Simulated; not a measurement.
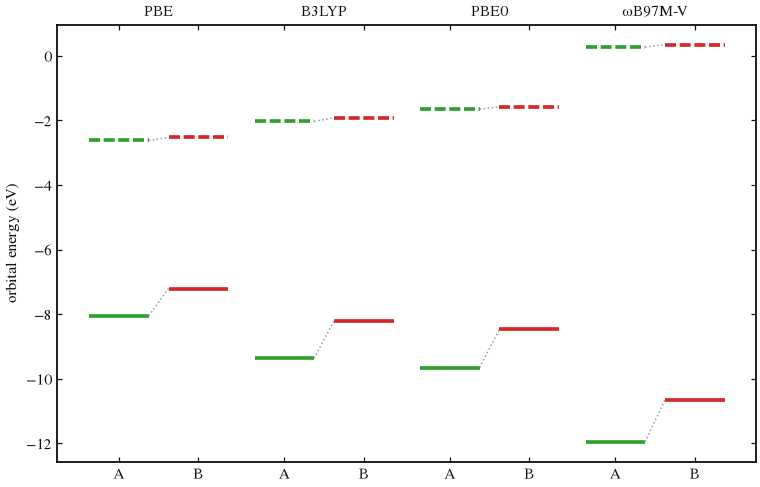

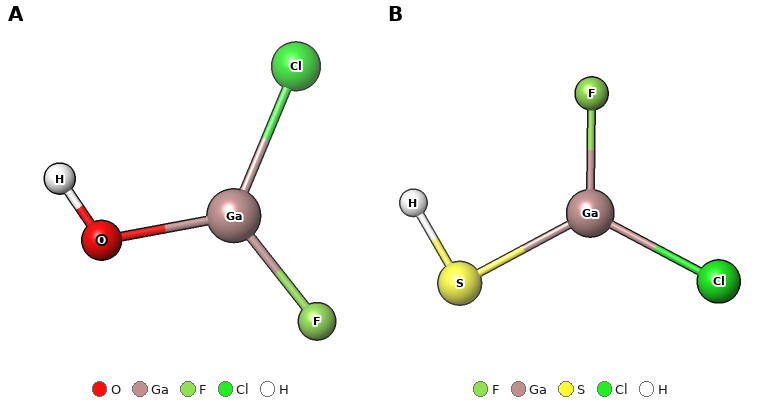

One change: A, GaHOClF (SMILES [OH][Ga]([F])[Cl]), becomes B, GaHSClF (SMILES [F][Ga]([SH])[Cl]). OH on Ga is replaced by SH. HOMO (solid) and LUMO (dashed) computed in def2-TZVPP at PBE0-D4/def2-TZVP geometries, both minima by their frequencies, gas phase. Empty levels above zero depend strongly on the basis.

What does the change do to HOMO and LUMO?

PBE: the HOMO rises by 0.85 eV, the LUMO rises by 0.10 eV, and the separation goes from 5.43 to 4.68 eV. B3LYP: the HOMO rises by 1.16 eV, the LUMO rises by 0.11 eV, and the separation goes from 7.34 to 6.29 eV. PBE0: the HOMO rises by 1.19 eV, the LUMO rises by 0.07 eV, and the separation goes from 8.01 to 6.88 eV. ωB97M-V: the HOMO rises by 1.31 eV, the LUMO rises by 0.08 eV, and the separation goes from 12.22 to 11.00 eV.

Do the functionals agree on the effect?

They agree on the direction for both levels; the HOMO shift lies between 0.85 and 1.31 eV and the LUMO shift between 0.07 and 0.11 eV, while the separations themselves differ by up to 6.8 eV between functionals.
